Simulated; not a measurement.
Run report: GeH3Cl2F, nudged elastic band (part 2 of 2)

GeH3Cl2F; RHF/def2-SVP. It belongs to a series of runs on one base structure; here: band between the two ends.

Geometry of the input (Å):
```
Ge -0.3929  -0.2874  -0.1490
H  -1.0934  -0.3383  1.1934
F  1.2297  0.2346  0.1507
Cl -1.2806  1.2203  -1.3819
H  -0.2889  -1.5859  -0.9248
Cl 1.2770  2.5999  2.4188
H  1.6896  1.8009  1.5149
```

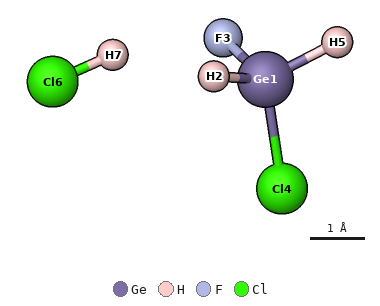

**Figure 1.** The starting structure (ball-and-stick view, seen at a tilt; atoms are numbered from 1 in the order of the input). Sticks mark near contacts.

### Output, continued
```
NEB iter  48: max|band force component| = 1.086e-1 eV/Å  barrier→ = 2.7334 eV  barrier← = 2.9483 eV  CI = image 4  Δτ_max = 0.0537 Å  (228 SCF iters)
NEB iter  49: max|band force component| = 9.683e-2 eV/Å  barrier→ = 2.7247 eV  barrier← = 2.9395 eV  CI = image 4  Δτ_max = 0.0637 Å  (228 SCF iters)
NEB iter  50: max|band force component| = 8.638e-2 eV/Å  barrier→ = 2.7135 eV  barrier← = 2.9283 eV  CI = image 4  Δτ_max = 0.2000 Å  (224 SCF iters)
NEB iter  51: max|band force component| = 9.757e-2 eV/Å  barrier→ = 2.6826 eV  barrier← = 2.8975 eV  CI = image 4  Δτ_max = 0.1016 Å  (217 SCF iters)
NEB iter  52: max|band force component| = 2.545e-1 eV/Å  barrier→ = 2.6826 eV  barrier← = 2.8975 eV  CI = image 4  Δτ_max = 0.0502 Å  (224 SCF iters)
NEB iter  53: max|band force component| = 1.538e-1 eV/Å  barrier→ = 2.6812 eV  barrier← = 2.8960 eV  CI = image 4  Δτ_max = 0.0504 Å  (227 SCF iters)
NEB iter  54: max|band force component| = 1.206e-1 eV/Å  barrier→ = 2.6789 eV  barrier← = 2.8938 eV  CI = image 4  Δτ_max = 0.1019 Å  (222 SCF iters)
NEB iter  55: max|band force component| = 9.973e-2 eV/Å  barrier→ = 2.6785 eV  barrier← = 2.8934 eV  CI = image 4  Δτ_max = 0.0970 Å  (223 SCF iters)
NEB iter  56: max|band force component| = 8.768e-2 eV/Å  barrier→ = 2.6783 eV  barrier← = 2.8931 eV  CI = image 4  Δτ_max = 0.0985 Å  (214 SCF iters)
NEB iter  57: max|band force component| = 6.660e-2 eV/Å  barrier→ = 2.6782 eV  barrier← = 2.8931 eV  CI = image 4  Δτ_max = 0.0985 Å  (216 SCF iters)
the calculation of the forces begins
reference -84219.43291160 eV, -3095.0070735195 hartree; 39, 39 occupied and 58, 58 virtual orbitals, 977 factors
986 factors; integrals over basis functions are off by at most 3.9e-4 eV
mean field -84216.54220226 eV, -3094.9008419104 hartree, gradient 2.5e-5 eV, S^2 0.000000; 1 other end points of the search recorded, 0 dependent functions left out
the calculation of the forces begins
reference -84216.54220226 eV, -3094.9008419104 hartree; 39, 39 occupied and 58, 58 virtual orbitals, 986 factors
NEB iter  58: max|band force component| = 4.793e-2 eV/Å  barrier→ = 2.6782 eV  barrier← = 2.8930 eV  CI = image 4  Δτ_max = 0.0000 Å  (452 SCF iters)
```

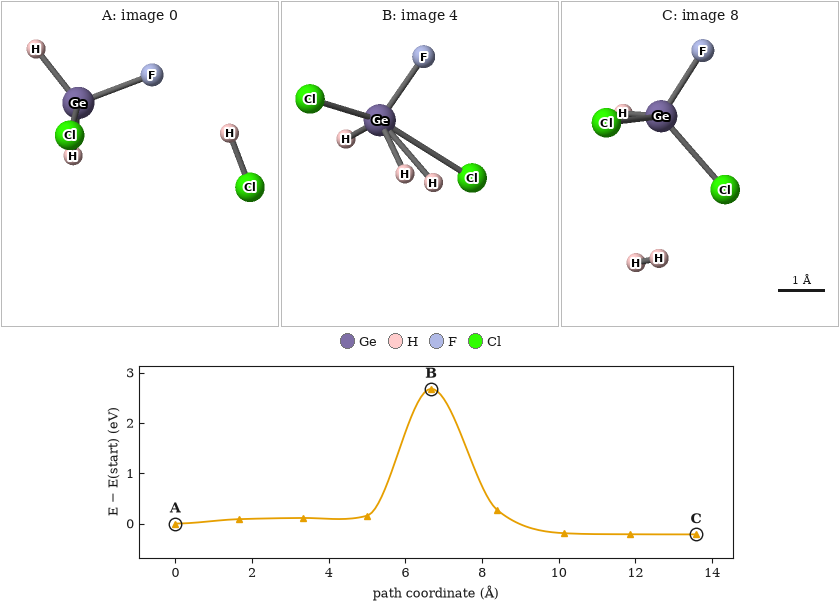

**Figure 2.** Images of the last band (counted from 0; ball-and-stick, seen at a tilt) above the energy along the path; the line is a cubic interpolation that uses the forces. The highest image is number 4, 2.678 eV above the start and 2.893 eV above the end (the climbing image); the end lies 0.215 eV below the start. The path is 13.58 Å long. The band converged in 58 iterations.

```
Total energy: -84216.54220226 eV, -3094.9008419104 hartree
Atom 0 at     0.174790     0.243659    -0.023751 Å, force    -0.018481     0.004033     0.009672 eV/Å
Atom 1 at    -0.669398     1.336933     1.045620 Å, force    -0.003850     0.002404    -0.001814 eV/Å
Atom 2 at     1.441822     1.058201    -0.797901 Å, force     0.008508    -0.001284    -0.007688 eV/Å
Atom 3 at    -1.456711     0.621045    -1.396256 Å, force     0.004510    -0.003478     0.003983 eV/Å
Atom 4 at     0.172933    -1.238651     0.205696 Å, force     0.008503    -0.001482    -0.006352 eV/Å
Atom 5 at     1.469448     0.453660     2.179392 Å, force     0.002728    -0.007850     0.002076 eV/Å
Atom 6 at     0.007616     1.169255     1.609301 Å, force    -0.001918     0.007658     0.000123 eV/Å
Dipole moment:    -0.527359    -0.226882    -0.023926 e Å
this run last wrote the band of iteration 58 to [file]
```

### The last band as extended XYZ (Å, eV, eV/Å)
```
7
Properties=species:S:1:pos:R:3:forces:R:3 image=0 energy=-84219.22038
Ge   -0.3929   -0.2874   -0.1490    0.0087   0.0049   0.0057
H    -1.0934   -0.3383    1.1934   -0.0025  -0.0004  -0.0013
F     1.2297    0.2346    0.1507   -0.0061   0.0006  -0.0025
Cl   -1.2806    1.2203   -1.3819   -0.0011  -0.0020  -0.0022
H    -0.2889   -1.5859   -0.9248    0.0010   0.0008   0.0009
Cl    1.2770    2.5999    2.4188    0.0004   0.0019   0.0047
H     1.6896    1.8009    1.5149   -0.0004  -0.0057  -0.0053
7
Properties=species:S:1:pos:R:3:forces:R:3 image=1 energy=-84219.13265
Ge   -0.4310   -0.2004   -0.3561   -0.0009  -0.0074   0.0054
H    -1.0517    0.3425    0.9135   -0.0120  -0.0045   0.0045
F     1.2203    0.2836   -0.3731    0.0059   0.0232   0.0228
Cl   -1.3618    0.7216   -2.0567    0.0217   0.0061   0.0038
H    -0.4482   -1.7067   -0.5425    0.0006   0.0066   0.0075
Cl    1.0529    2.2405    2.9009    0.0391  -0.0179  -0.0102
H     2.1600    1.9631    2.3361   -0.0544  -0.0060  -0.0337
7
Properties=species:S:1:pos:R:3:forces:R:3 image=2 energy=-84219.10947
Ge   -0.3156   -0.1017   -0.4952    0.0051   0.0119   0.0096
H    -0.8287    0.5946    0.7486   -0.0124  -0.0022  -0.0044
F     1.1144    0.7124   -0.9898   -0.0073   0.0080   0.0037
Cl   -1.7373    0.1655   -2.0841    0.0076  -0.0066   0.0032
H     0.0201   -1.5761   -0.3722    0.0078   0.0083   0.0086
Cl    1.4725    1.3154    3.1900   -0.0156   0.0333  -0.0154
H     1.4151    2.5340    2.8248    0.0149  -0.0528  -0.0053
7
Properties=species:S:1:pos:R:3:forces:R:3 image=3 energy=-84219.06323
Ge   -0.2166    0.2022   -0.2759   -0.0592  -0.0088  -0.0689
H    -0.9142    1.0786    0.7472   -0.0246  -0.0387  -0.0238
F     1.2352    1.0123   -0.7138   -0.0442  -0.0017   0.0163
Cl   -1.4424    0.1765   -2.0370   -0.0050  -0.0392  -0.0732
H     0.1306   -1.2139    0.1316   -0.0130   0.0087  -0.0347
Cl    1.4450    0.6816    2.7476    0.0019   0.0260   0.0724
H     0.9029    1.7067    2.2225    0.1441   0.0536   0.1119
7
Properties=species:S:1:pos:R:3:forces:R:3 image=4 energy=-84216.54220
Ge    0.1748    0.2437   -0.0238   -0.0185   0.0040   0.0097
H    -0.6694    1.3369    1.0456   -0.0039   0.0024  -0.0018
F     1.4418    1.0582   -0.7979    0.0085  -0.0013  -0.0077
Cl   -1.4567    0.6210   -1.3963    0.0045  -0.0035   0.0040
H     0.1729   -1.2387    0.2057    0.0085  -0.0015  -0.0064
Cl    1.4694    0.4537    2.1794    0.0027  -0.0078   0.0021
H     0.0076    1.1693    1.6093   -0.0019   0.0077   0.0001
7
Properties=species:S:1:pos:R:3:forces:R:3 image=5 energy=-84218.95291
Ge    0.6246    0.0438   -0.2171    0.1948  -0.0611  -0.0833
H    -1.2434    1.5255    1.6689   -0.2092   0.2052   0.2370
F     1.3787    1.1725   -1.2493    0.1126  -0.1447  -0.1371
Cl   -1.4483    0.3184   -0.6763    0.1059   0.0092   0.2376
H     0.9228   -1.4050   -0.4745    0.1854  -0.1221  -0.2846
Cl    1.5420    0.4727    1.6762   -0.0631  -0.1099  -0.1465
H    -0.6359    1.5161    2.0941   -0.3264   0.2233   0.1769
7
Properties=species:S:1:pos:R:3:forces:R:3 image=6 energy=-84219.41172
Ge    0.8059    0.2083   -0.5747    0.0055   0.0236  -0.0124
H    -1.6345    0.9465    2.5496   -0.0217   0.0002   0.0313
F     1.4701    0.9817   -1.9434    0.0125  -0.0308  -0.0121
Cl   -1.2924    0.5547   -0.6557    0.0118   0.0081  -0.0025
H     1.1299   -1.2649   -0.6135    0.0130  -0.0062  -0.0198
Cl    1.6688    1.1596    1.1223   -0.0016   0.0035  -0.0165
H    -1.0074    1.0581    2.9375   -0.0195   0.0015   0.0320
7
Properties=species:S:1:pos:R:3:forces:R:3 image=7 energy=-84219.43291
Ge    0.6310    0.4389   -0.6935   -0.0037   0.0001   0.0029
H    -1.2497    0.1663    3.2035    0.0000  -0.0003   0.0024
F     1.5543    0.5480   -2.1244    0.0037  -0.0005  -0.0036
Cl   -1.3076    1.1807   -1.1562    0.0014   0.0001  -0.0004
H     0.5966   -0.9987   -0.2353   -0.0009  -0.0002  -0.0006
Cl    1.5681    1.7085    0.7355    0.0001   0.0018  -0.0010
H    -0.6522    0.6005    3.0925   -0.0005  -0.0009   0.0003
7
Properties=species:S:1:pos:R:3:forces:R:3 image=8 energy=-84219.43523
Ge    0.4096    0.5496   -0.7897    0.0232   0.0065  -0.0054
H    -0.6749   -0.1545    3.6478    0.0109   0.0150  -0.0075
F     1.7464    0.1661   -1.7801   -0.0247   0.0003   0.0180
Cl   -1.0591    1.4275   -2.0534    0.0033  -0.0051   0.0054
H    -0.0921   -0.7085   -0.1218    0.0088   0.0175  -0.0079
Cl    1.0937    1.9886    0.6241   -0.0112  -0.0197  -0.0098
H    -0.2831    0.3753    3.2952   -0.0103  -0.0144   0.0073
```

### Key numbers

| quantity | value |
| --- | --- |
| outcome | converged |
| highest image above the start | 2.678 eV |
| highest image above the end | 2.893 eV |
| wall time | 4 min (CPU time 7.4 min) |
| peak memory | 0.25 GiB |

### Remarks

Whether the highest image is a saddle point, and of what order, was not checked.

Hardware used: 2 threads of AMD EPYC 9R45 (Zen 5). The host was shared, and the program was a development build.
